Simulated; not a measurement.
**Monolayer Y2S2N (M2XT2-hcp type, a generated structure): relaxation and tunnelling images**

Aim: relax monolayer Y2S2N (M2XT2-hcp type, a generated structure), then simulate its STM images at several biases.

Computed with an electronic-structure code (DFT PBE+D3(BJ), scalar-relativistic, plane waves, PAW, unless a step's input says otherwise).

## (1) The structure to begin with

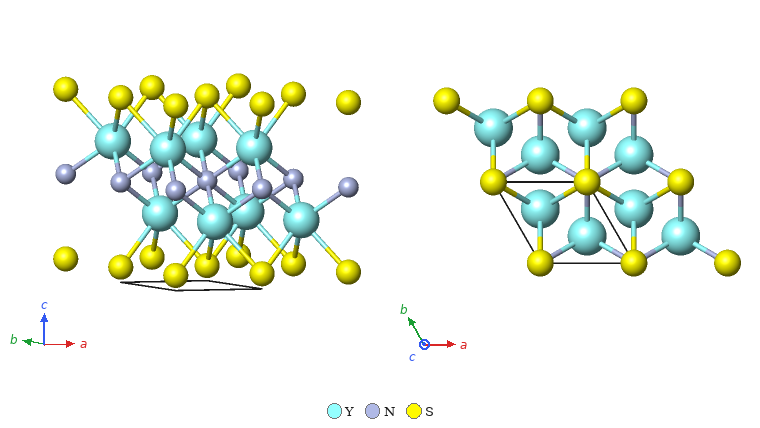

The starting structure, seen from the side (left, normal up) and from above (right) (yttrium light teal, nitrogen light blue, sulfur yellow; 2×2 surface cells, with atoms on the cell's edges repeated; the outline under the slab is one cell, and the vacuum is left out).

Coordinates:

```
CELL_PARAMETERS angstrom
3.43640 0.00000 0.00000
-1.71820 2.97601 0.00000
0.00000 0.00000 26.71726
ATOMIC_POSITIONS crystal
Y 0.33333 0.66667 0.55186
Y 0.66667 0.33333 0.44814
N 0.00000 0.00000 0.50000
S 0.00000 0.00000 0.62571
S 0.00000 0.00000 0.37429
```

Free-standing sheet.

## (2) Relaxing the sheet and its cell in the plane

Contents of input.yaml:

```yaml
crystal:
  lattice:
    - [3.4364, 0.0, 0.0]
    - [-1.7182, 2.9760097, 0.0]
    - [0.0, 0.0, 26.7172619793]
  atoms:
    - { symbol: "Y", position: [0.33333333, 0.66666667, 0.5518647203] }
    - { symbol: "Y", position: [0.66666667, 0.33333333, 0.4481352797] }
    - { symbol: "N", position: [0.0, 0.0, 0.5] }
    - { symbol: S, position: [0.0, 0.0, 0.6257101492] }
    - { symbol: S, position: [0.0, 0.0, 0.3742898508] }
basis:
  ecutwfc: 420
  fft_grid_basis: typed
kpoints:
  mp_grid: { grid: [12, 12, 1] }
hamiltonian:
  xc: pbe
  dispersion: d3bj
scf:
  occupations: { method: gaussian, width: 0.05 }
output:
  forces: true
  eigenvalues: true
  stress: true
efield:
  axis: 3
  dipole_correction: true
  ramp_width: 0.04
relax:
  adjacent_minimum: "off"
  f_tol: 0.02
  max_steps: 60
  cell: { fix: [c, alpha, beta], stress_tol: 0.05 }
```

Run with:

```bash
> dft run input.yaml --threads 1 --pin off --max-ram 2211MiB --backend cpu --events-out ev --progress --plain --runs-dir out
```

What it wrote:

```text
Warning: RAYON_NUM_THREADS=1 ignored (pool sized by the plan → 1); use --threads N
Engine: dft, aarch64-unknown-linux-gnu
Pseudopotentials: kind: paw
Pseudopotential: Y, paw, valence charge 11, recommended cutoff 420 eV (normal), Y.paw
Pseudopotential: N, paw, valence charge 5, recommended cutoff 420 eV (normal), N.paw
Pseudopotential: S, paw, valence charge 6, recommended cutoff 420 eV (normal), S.paw
Functional definition: PBE
  parameter kappa = 0.804
  parameter beta = 0.06672455060314922
  exchange = pbe_x(kappa = kappa, mu = beta*pi^2/3)
  correlation = pbe_c(beta = beta)
Crystal: 5 atoms, lattice volume = 273.231 Å³
Basis set: ecut = 420 eV, 5297 PW (Γ), exchange–correlation on 48×48×360 points (8 copies of the dense FFT grid, shifted against one another)
Bands: 25, of which v1, the nominal top of the filled ones, is band 20 counted from 1 (19 counted from 0)
Symmetry: 6 space group operations
k-points: 19 of 144 (time reversal used)
Non-local potential: Y, projectors of the file, l = 0: 3, l = 1: 2, l = 2: 2, l = 3: 1
Non-local potential: N, projectors of the file, l = 0: 2, l = 1: 2, l = 2: 1
Non-local potential: S, projectors of the file, l = 0: 2, l = 1: 2, l = 2: 2
PAW form: soft (Blöchl's): semilocal exchange-correlation on the pseudo side does not see the compensation charge
PAW one-centre angular grid: Y, 590 points (default); XC on 64 Gauss nodes
PAW one-centre angular grid: N, 110 points (default); XC on 64 Gauss nodes
PAW one-centre angular grid: S, 110 points (default); XC on 64 Gauss nodes
Initial density: superposition of atomic densities (neutral atoms: chi_scale 0, normalization atom), corrected by the library's trained network
Initial wavefunctions: pseudopotential atomic-orbital guess
Functional: x = pbe(κ = 0.804, μ = 0.2195149727645171), c = pbe(β = 0.06672455060314922)
SCF iter   1: F=—  HF=-9892.357290 eV  |F-HF|=—  |Δ(HF+E_count)|=         —  Δρ=2.70e-3  dr2=7.91e-2  ethr=1.77e-3  p=0.000 e·Å  D=9.48e-15 V/Å  ΔV_dip=-0.00 eV  dr2_dipole=1.53e-6  V_vac-E_F(+/−)=6.95/6.95 eV  ⟨swp⟩=8.3  Hψ=2680  notcnv=0
efield: sawtooth ramp at fractional position 0.9800 (placed from the atoms, in the widest stretch of the axis that holds none; the zero of the levels goes with the place), width 0.0400; the density the first Hamiltonian is built on has a dipole p = 0.000 e·Å; the dipole correction subtracts the counter field D = 9.48e-15 V/Å, which shifts the + side's vacuum level by -0.00 eV against the − side's; the planar-averaged density in the ramp window peaks in size at 5.5e-6 e/Å³
preconditioner: auto → LDOS  [insulator: Δε(μ)=0.062 eV  Ē_g=7.686 eV  σ=0.050 eV  W_gap=0.54  n_scr=16 (ndim 8)  ℏωp=10.8 eV  f_vac=0.617  D(μ)=4.56/eV (n_scr^D=14)  ε∞_Penn≈3.0  β→1.0]
SCF iter   2: F=—  HF=-9892.351982 eV  |F-HF|=—  |Δ(HF+E_count)|=   5.31e-3  Δρ=2.57e-3  dr2=2.63e-2  ethr=2.03e-4  p=-0.000 e·Å  D=-2.76e-5 V/Å  ΔV_dip=0.00 eV  dr2_dipole=1.54e-6  V_vac-E_F(+/−)=6.85/6.85 eV  ⟨swp⟩=3.1  Hψ=947  notcnv=0  defer=23
SCF iter   3: F=—  HF=-9892.350572 eV  |F-HF|=—  |Δ(HF+E_count)|=   1.41e-3  Δρ=2.34e-3  dr2=2.15e-2  ethr=6.74e-5  p=-0.000 e·Å  D=-4.36e-6 V/Å  ΔV_dip=0.00 eV  dr2_dipole=6.80e-8  V_vac-E_F(+/−)=6.85/6.85 eV  ⟨swp⟩=2.3  Hψ=832  notcnv=0  defer=23
SCF iter   4: F=—  HF=-9892.347428 eV  |F-HF|=—  |Δ(HF+E_count)|=   3.14e-3  Δρ=7.25e-4  dr2=2.79e-3  ethr=5.52e-5  p=0.000 e·Å  D=4.63e-7 V/Å  ΔV_dip=-0.00 eV  dr2_dipole=9.53e-9  V_vac-E_F(+/−)=6.84/6.84 eV  ⟨swp⟩=1.9  Hψ=643  notcnv=0  defer=23
SCF iter   5: F=—  HF=-9892.346956 eV  |F-HF|=—  |Δ(HF+E_count)|=   4.72e-4  Δρ=2.37e-4  dr2=2.72e-4  ethr=7.14e-6  p=0.000 e·Å  D=1.60e-6 V/Å  ΔV_dip=-0.00 eV  dr2_dipole=6.11e-9  V_vac-E_F(+/−)=6.83/6.83 eV  ⟨swp⟩=2.6  Hψ=828  notcnv=0  defer=23
SCF iter   6: F=—  HF=-9892.346960 eV  |F-HF|=—  |Δ(HF+E_count)|=   4.47e-6  Δρ=4.07e-5  dr2=7.62e-6  ethr=6.98e-7  p=-0.000 e·Å  D=-5.58e-7 V/Å  ΔV_dip=0.00 eV  dr2_dipole=2.22e-10  V_vac-E_F(+/−)=6.83/6.83 eV  ⟨swp⟩=2.2  Hψ=669  notcnv=0  defer=23
SCF iter   7: F=—  HF=-9892.346744 eV  |F-HF|=—  |Δ(HF+E_count)|=   2.16e-4  Δρ=4.77e-6  dr2=1.33e-7  ethr=1.95e-8  p=0.000 e·Å  D=3.94e-7 V/Å  ΔV_dip=-0.00 eV  dr2_dipole=2.60e-10  V_vac-E_F(+/−)=6.83/6.83 eV  ⟨swp⟩=2.3  Hψ=787  notcnv=0  defer=23
iter 8 did not close the SCF: its close was put off until two iterations running show no level that it waits for move by more than its bar (scf_convergence_deferred on its scf_iter line)
SCF iter   8: F=-9892.346744 eV  HF=-9892.346744 eV  |F-HF|=3.47e-8  |Δ(HF+E_count)|=   7.66e-8  Δρ=1.49e-6  dr2=1.40e-8  ethr=2.56e-10  p=0.000 e·Å  D=9.33e-10 V/Å  ΔV_dip=-0.00 eV  dr2_dipole=3.31e-13  V_vac-E_F(+/−)=6.83/6.83 eV  ⟨swp⟩=12.8  Hψ=2568  notcnv=0
iter 9 did not close the SCF: its close was put off until two iterations running show no level that it waits for move by more than its bar (scf_convergence_deferred on its scf_iter line)
SCF iter   9: F=-9892.346744 eV  HF=-9892.346744 eV  |F-HF|=7.44e-9  |Δ(HF+E_count)|=   3.63e-8  Δρ=4.59e-7  dr2=4.78e-10  ethr=3.60e-11  p=-0.000 e·Å  D=-1.92e-8 V/Å  ΔV_dip=0.00 eV  dr2_dipole=1.10e-12  V_vac-E_F(+/−)=6.83/6.83 eV  ⟨swp⟩=2.3  Hψ=1468  notcnv=0
SCF iter  10: F=-9892.346744 eV  HF=-9892.346744 eV  |F-HF|=9.51e-10  |Δ(HF+E_count)|=   6.61e-9  Δρ=1.34e-7  dr2=3.92e-11  ethr=1.23e-12  p=-0.000 e·Å  D=-4.32e-9 V/Å  ΔV_dip=0.00 eV  dr2_dipole=1.17e-14  V_vac-E_F(+/−)=6.83/6.83 eV  ⟨swp⟩=1.0  Hψ=1201  notcnv=0
SCF 1 converged in 10 iterations: F = -9892.346744 eV  dr2 = 3.92e-11
relax step   1: F+E_penalty+E_count = -9892.34674434 eV  Δ(F+E_penalty+E_count) = +0.000e0 eV  max|allowed force component| = 1.777e0 eV/Å  Δτ_max = 0.0000 Å  P = -0.020 GPa  Ω = 273.231 Å³  fix = [c, alpha, beta]  reactions: c -1.335 GPa  (10 SCF iters, dr2 threshold 1.00e-7 eV, accepted)
[... from here on, the SCF cycles and remarks between the steps are left out ...]
relax step   2: F+E_penalty+E_count = -9892.39044839 eV  Δ(F+E_penalty+E_count) = -4.370e-2 eV  max|allowed force component| = 1.237e0 eV/Å  Δτ_max = 0.1970 Å  P = +1.339 GPa  Ω = 284.181 Å³  energy of the carried Pulay correction = -2.131e-3 eV  fix = [c, alpha, beta]  reactions: c -1.302 GPa  (11 SCF iters, dr2 threshold 5.00e-7 eV, accepted)
relax step   3: F+E_penalty+E_count = -9892.72236237 eV  Δ(F+E_penalty+E_count) = -3.319e-1 eV  max|allowed force component| = 1.770e-1 eV/Å  Δτ_max = 0.1916 Å  P = +0.970 GPa  Ω = 304.756 Å³  energy of the carried Pulay correction = -5.918e-3 eV  fix = [c, alpha, beta]  reactions: c +0.414 GPa  (10 SCF iters, dr2 threshold 5.00e-7 eV, accepted)
relax step   4: F+E_penalty+E_count = -9892.75179297 eV  Δ(F+E_penalty+E_count) = -2.943e-2 eV  max|allowed force component| = 2.621e-1 eV/Å  Δτ_max = 0.0538 Å  P = +0.329 GPa  Ω = 316.907 Å³  energy of the carried Pulay correction = -8.031e-3 eV  fix = [c, alpha, beta]  reactions: c +0.613 GPa  (10 SCF iters, dr2 threshold 5.00e-7 eV, accepted)
relax step   5: F+E_penalty+E_count = -9892.75340074 eV  Δ(F+E_penalty+E_count) = -1.608e-3 eV  max|allowed force component| = 2.591e-1 eV/Å  Δτ_max = 0.0662 Å  P = -0.361 GPa  Ω = 316.698 Å³  energy of the carried Pulay correction = -7.995e-3 eV  fix = [c, alpha, beta]  reactions: c -0.482 GPa  (10 SCF iters, dr2 threshold 5.00e-7 eV, accepted)
relax step   6: F+E_penalty+E_count = -9892.76101823 eV  Δ(F+E_penalty+E_count) = -7.617e-3 eV  max|allowed force component| = 1.139e-2 eV/Å  Δτ_max = 0.0273 Å  P = +0.000 GPa  Ω = 316.158 Å³  energy of the carried Pulay correction = -7.903e-3 eV  fix = [c, alpha, beta]  reactions: c -0.011 GPa  (9 SCF iters, dr2 threshold 5.00e-7 eV, accepted)
relax step   7: F+E_penalty+E_count = -9892.78125586 eV  Δ(F+E_penalty+E_count) = -2.024e-2 eV  max|allowed force component| = 1.110e-2 eV/Å  Δτ_max = 0.0000 Å  P = +0.085 GPa  Ω = 316.158 Å³  fix = [c, alpha, beta]  reactions: c +0.028 GPa  stress off target by 1.13e-1 GPa on what of the cell is left free  SCF on the basis re-selected at this cell (its energy is not comparable with the rows above)  (11 SCF iters)
relax step   8: F+E_penalty+E_count = -9892.78144110 eV  Δ(F+E_penalty+E_count) = -1.852e-4 eV  max|allowed force component| = 5.177e-3 eV/Å  Δτ_max = 0.0020 Å  P = +0.005 GPa  Ω = 317.284 Å³  energy of the carried Pulay correction = -2.119e-4 eV  fix = [c, alpha, beta]  reactions: c +0.004 GPa  (9 SCF iters, dr2 threshold 3.21e-8 eV, accepted)
relax step   9: F+E_penalty+E_count = -9892.78165038 eV  Δ(F+E_penalty+E_count) = -2.093e-4 eV  max|allowed force component| = 5.199e-3 eV/Å  Δτ_max = 0.0000 Å  P = +0.005 GPa  Ω = 317.284 Å³  fix = [c, alpha, beta]  reactions: c +0.004 GPa  stress off target by 6.12e-3 GPa on what of the cell is left free  SCF on the basis re-selected at this cell (its energy is not comparable with the rows above)  (7 SCF iters)
basis re-selected at this cell: Δ(F+E_penalty+E_count) = -2.093e-4 eV, ΔP = +0.000 GPa vs the last step (what re-selecting the basis moved, of the pressure what is left beyond the Pulay correction that the steps carried, after the strain that the cell walked since its last selection, with what the two solves' SCF thresholds leave and, on support functions, any second-order correction that the steps lacked; it is no measure of the basis error at this ecutwfc). This SCF's stress stands 6.12e-3 GPa from its target on what of the cell is left free (relax.cell.stress_tol is 5.00e-2 GPa) and its largest allowed force component is 5.20e-3 eV/Å (relax.f_tol is 2.00e-2 eV/Å): within both
SCF converged after 7 iterations
Free energy (F): -9892.781650 eV
Harris-Foulkes:  -9892.781650 eV  (|F-HF|=3.65e-9)
Internal energy: -9892.766455 eV  (E = F + TS)
E sigma→0 (E₀):  -9892.774053 eV
Entropy (-TS):   -0.015195 eV (-3.039 meV/atom)
Fermi energy:    -1.818184 eV
Dipole field:    D = 0.000000 V/Å  (p = 0.000000 e·Å, saw-weighted, corrected)
Work function:   Φ+ = 6.4813 eV   Φ− = 6.4813 eV
Levels:          The Fermi level and band energies are counted from a zero that moves with the ramp; work functions are not
--- Per-component energies (eV) ---
  E_band       = -597.240276
  E_kinetic    = 954.775935
  E_local      = -29541.916072  (includes V_loc(G=0)·N_el)
  E_nonlocal   = 202.191595
  E_hartree    = 14287.224926
  E_xc         = -603.331268
  E_vxc        = -652.336742  (∫ρ·V_xc dr)
  E_paw        = -6977.726592  (= ΣΔE_a)
  E_vpaw       = -134.404706  (= ΣTr[D̂ρ^β])
  E_aug_tail   = 0.000096  (compensation charges beyond the density's cutoff)
  E_efield     = 0.000000  (sawtooth field / dipole correction)
  E_vefield    = -0.000000  (∫n·V_field dr)
  E_ewald      = 11787.216566
  E_disp       = -1.201643  (pairwise vdW)
  E_smearing   = -0.015195  (= −TS)
  E_closure    = -0.000000  (closes the sum)
  Σ components = -9892.781650   (vs F -9892.781650, Δ=0.00e0)
--- Forces (eV/Å), atoms counted from 1 ---
  atom   1  Y     -0.00000000     0.00000000     0.00519912
  atom   2  Y      0.00000000    -0.00000000    -0.00519919
  atom   3  N     -0.00000000     0.00000000     0.00000000
  atom   4  S      0.00000000     0.00000000    -0.00054986
  atom   5  S      0.00000000    -0.00000000     0.00054993
  max |Σ_I F_I| component: 4.70e-9 eV/Å
--- Stress (GPa, compression-positive) ---
        0.006118       0.000000       0.000000
        0.000000       0.006118      -0.000000
        0.000000      -0.000000       0.003890
  P = ⅓ Tr σ = 0.0054 GPa (0.054 kbar)
--- Band table (eV; the first three rows and the last of 19) ---
  k-point 0: bands = ["-43.2998", "-43.2626", "-23.6166", "-23.2599", "-23.2086", "-23.2086", "-23.1713", "-23.1713", "-14.7730", "-13.2105", "-12.8299", "-5.7211", "-3.9005", "-3.8857", "-3.8857", "-2.8413", "-2.8413", "-2.4987", "-2.4987", "-1.7182", "0.8260", "1.7649", "1.9531", "1.9531", "2.0041"]
[... 3 lines left out ...]
--- Relaxed structure (7 steps of the walk, 7 accepted, 2 SCFs on fresh bases) ---
  F+E_penalty+E_count = -9892.78165038 eV   max|allowed force component| = 5.199e-3 eV/Å   (the final SCF, on the basis selected at the relaxed cell)
  cell:  # Å, volume = 317.2845 Å³
    - [3.7030802439755544, 0.0, -5.966483430278123e-127]
    - [-1.8515401219877772, 3.206961563535107, -1.7242763204399276e-126]
    - [-4.6388109893107427e-126, -1.8157987605047252e-125, 26.7172619793]
  atoms:
    - { symbol: Y, position: [0.3333333333333333, 0.6666666666666666, 0.5538074542827913] }
    - { symbol: Y, position: [0.6666666666666666, 0.3333333333333333, 0.44619254590198343] }
    - { symbol: N, position: [4.4532504475047214e-32, 8.861664905168929e-32, 0.49999999996614836] }
    - { symbol: S, position: [-9.753980707510398e-33, -1.941455310285306e-32, 0.6105341359601418] }
    - { symbol: S, position: [-1.1741262035167e-32, -2.2866029210026934e-32, 0.38946586388893467] }
```

Run time: 2.4 min. Hardware: 1 thread of Arm Neoverse V1, shared host; peak memory 0.55 GiB.

Relaxation path:

| step | E - E(step 1) (eV/cell) | largest force component (eV/Å) |
| --- | --- | --- |
| 1 | 0.0000 | 1.7768 |
| 2 | -0.0437 | 1.2369 |
| 3 | -0.3756 | 0.1770 |
| 4 | -0.4050 | 0.2621 |
| 5 | -0.4067 | 0.2591 |
| 6 | -0.4143 | 0.0114 |
| 7 | -0.4345 | 0.0111 |
| 8 | -0.4347 | 0.0052 |
| 9 | -0.4349 | 0.0052 |

Step 1 is the start. Steps 7, 9 each repeat the geometry before them on a plane-wave basis chosen anew, so the energy can jump there without any move.

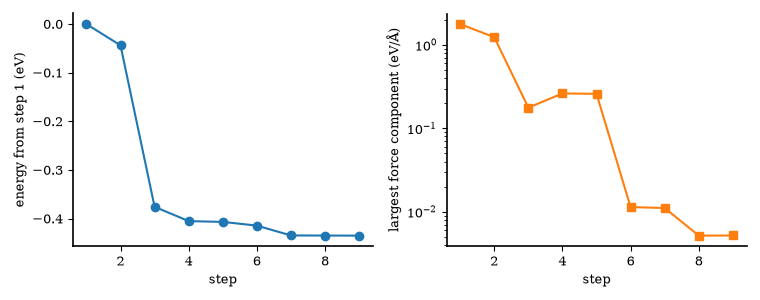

Energy and largest force along the relaxation.

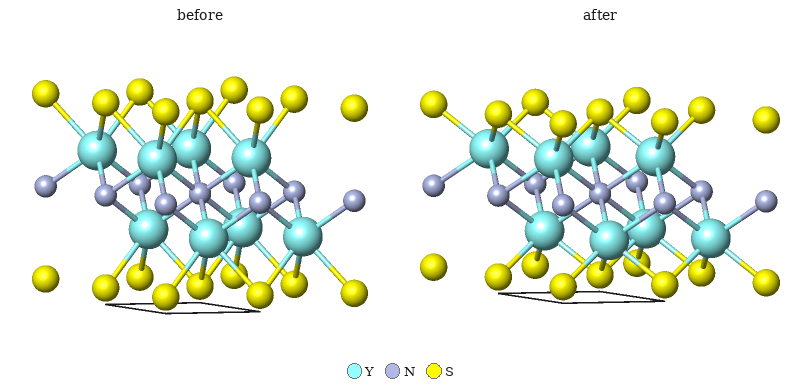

The structure before (left) and after (right) the relaxation, drawn at the same scale.

|  | before | after | change |
| --- | --- | --- | --- |
| a (Å) | 3.436 | 3.703 | +7.8 % |
| b (Å) | 3.436 | 3.703 | +7.8 % |
| γ (°) | 120.00 | 120.00 | +0.0 % |
| thickness between outer atoms (Å) | 6.717 | 5.906 | -12.1 % |

A dipole layer in the vacuum cancels the field that periodic copies would set up if the slab's two faces differ.

Read from this run: work function 6.48 eV.

## (3) The cell for the images

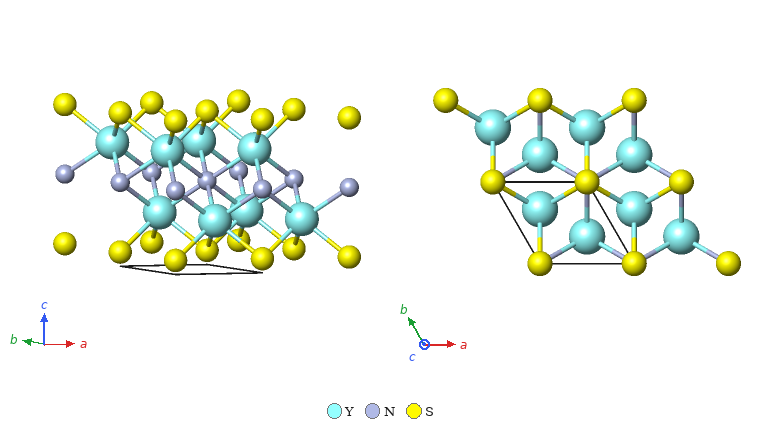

Clean surface before relaxation, seen from the side (left, normal up) and from above (right); yttrium light teal, nitrogen light blue, sulfur yellow. 2×2 surface cells are drawn, with atoms on the cell's edges repeated; the outline under the slab is one cell, and the vacuum is left out.

## (4) Relaxing the atoms

Contents of input.yaml:

```yaml
crystal:
  lattice:
    - [3.703080244, 0.0, 0.0]
    - [-1.851540122, 3.2069615635, 0.0]
    - [0.0, 0.0, 25.9063389402]
  atoms:
    - { symbol: "Y", position: [0.3333333333, 0.6666666667, 0.5554917411] }
    - { symbol: "Y", position: [0.6666666667, 0.3333333333, 0.4445082592] }
    - { symbol: "N", position: [0.0, 0.0, 0.5] }
    - { symbol: S, position: [0.0, 0.0, 0.6139940876] }
    - { symbol: S, position: [0.0, 0.0, 0.3860059124] }
basis:
  ecutwfc: 420
  fft_grid_basis: typed
kpoints:
  mp_grid: { grid: [9, 9, 1] }
hamiltonian:
  xc: pbe
  dispersion: d3bj
scf:
  occupations: { method: gaussian, width: 0.05 }
output:
  forces: true
  eigenvalues: true
efield:
  axis: 3
  dipole_correction: true
  ramp_width: 0.04
relax:
  adjacent_minimum: "off"
  f_tol: 0.04
  max_steps: 40
```

Run with:

```bash
> dft run input.yaml --threads 1 --pin off --max-ram 2211MiB --backend cpu --events-out ev --progress --plain --runs-dir out
```

What it wrote, cut to the lines that bear on the results:

```text
Warning: RAYON_NUM_THREADS=1 ignored (pool sized by the plan → 1); use --threads N
[...]
Pseudopotentials: kind: paw
Pseudopotential: Y, paw, valence charge 11, recommended cutoff 420 eV (normal), Y.paw
Pseudopotential: N, paw, valence charge 5, recommended cutoff 420 eV (normal), N.paw
Pseudopotential: S, paw, valence charge 6, recommended cutoff 420 eV (normal), S.paw
Functional definition: PBE
[...]
Crystal: 5 atoms, lattice volume = 307.654 Å³
Basis set: ecut = 420 eV, 6039 PW (Γ), exchange–correlation on 50×50×360 points (8 copies of the dense FFT grid, shifted against one another)
Bands: 25, of which v1, the nominal top of the filled ones, is band 20 counted from 1 (19 counted from 0)
Symmetry: 6 space group operations
k-points: 12 of 81 (time reversal used)
[...]
Work function:   Φ+ = 6.4811 eV   Φ− = 6.4811 eV
Levels:          The Fermi level and band energies are counted from a zero that moves with the ramp; work functions are not
[...]
--- Forces (eV/Å), atoms counted from 1 ---
  atom   1  Y     -0.00000000     0.00000000     0.00509945
  atom   2  Y      0.00000000    -0.00000000    -0.00509972
  atom   3  N      0.00000000     0.00000000     0.00000107
  atom   4  S      0.00000000     0.00000000    -0.00052524
  atom   5  S      0.00000000    -0.00000000     0.00052459
[...]
--- Band table (eV; the first three rows and the last of 12) ---
[... band rows left out ...]
[...]
--- Relaxed structure (2 steps of the walk, 2 accepted, 0 SCFs on fresh bases) ---
  F+E_penalty+E_count = -9892.78181078 eV   max|allowed force component| = 5.100e-3 eV/Å
  atoms:
    - { symbol: Y, position: [0.3333333333333333, 0.6666666666666667, 0.5554917411] }
    - { symbol: Y, position: [0.6666666666666667, 0.3333333333333333, 0.4445082592] }
    - { symbol: N, position: [0.0, 0.0, 0.5] }
    - { symbol: S, position: [0.0, 0.0, 0.6139940876] }
    - { symbol: S, position: [0.0, 0.0, 0.3860059124] }
```

Wall time 19 s (1 thread of Arm Neoverse V1, shared host); peak memory 0.46 GiB.

Relaxation path:

| step | energy from step 1 (eV/cell) | largest force component (eV/Å) |
| --- | --- | --- |
| 1 | 0.0000 | 0.0053 |
| 2 | 0.0000 | 0.0051 |

Step 1 is the start.

From the log: work function 6.48 eV.

[end of part 1 of 2]
